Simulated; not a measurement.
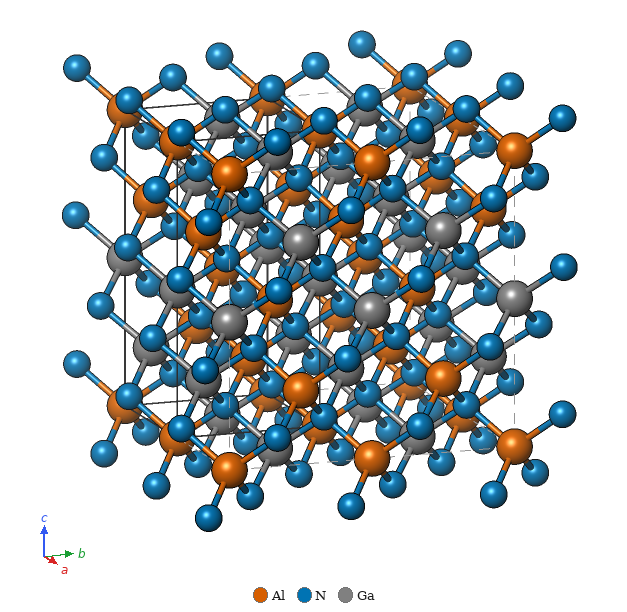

Crystal structure, ball-and-stick style, seen from a general direction. The solid frame is a single conventional unit cell within a 2×2×1 block. Some neighbours outside the box are added.

AlGaN2, space group I-42d (No. 122), a = 4.43 Å, b = 4.43 Å, c = 8.87 Å, α = 90.00°, β = 90.00°, γ = 90.00°.

Electronic-structure method: difference of finished runs, DFT, PBE0, plane waves, PAW. Parameters: an energy cutoff of 420 eV.

Metal, semiconductor or insulator?

An insulator at this level, with a gap of 4.93 eV.

The model was built from a structure type filled with these elements by a generator (whether the compound takes this form wasn't checked). Earlier steps of the study may have refined or changed the cell and positions. The program was used for an electronic-structure calculation on it.
